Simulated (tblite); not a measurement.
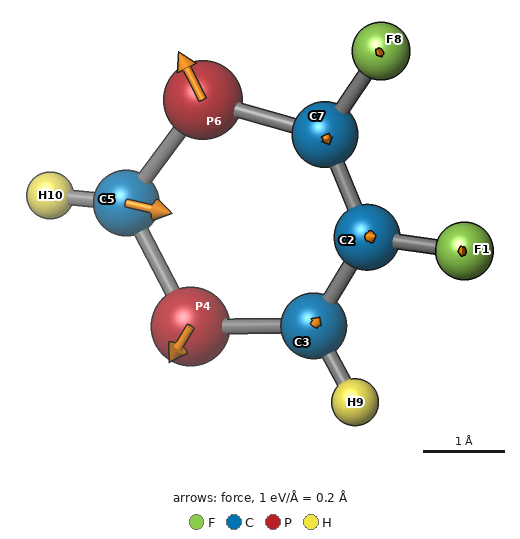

Starting geometry of C4H2F2P2 with the computed forces as orange arrows. A ball-and-stick model, seen at a tilt.

These are results of GFN2-xTB geometry optimisation, gas phase (tblite 0.8.0), not measurements. 

> What follows when this structure is relaxed?

It isn't relaxed: the largest force vector, on P6, is 3.45 eV/Å. The final displacements follow the starting forces only in part (cosine between the two patterns 0.65). Over 16 geometry steps the energy falls by 0.832 eV. The atom that moves furthest after the best rigid fit is C5 (0.24 Å). By element the largest moves are C 0.24 Å, H 0.21 Å, P 0.17 Å, F 0.12 Å. Among the contacts that change: P4–P6 2.870 → 3.171 Å, C5–H10 1.061 → 1.086 Å, P6–C7 1.726 → 1.742 Å, P4–C5 1.738 → 1.729 Å. Among the angles between lasting bonds that change: P4–C5–P6 111.6° → 133.1°, C5–P6–C7 117.2° → 101.1°, C3–P4–C5 116.3° → 102.6°.
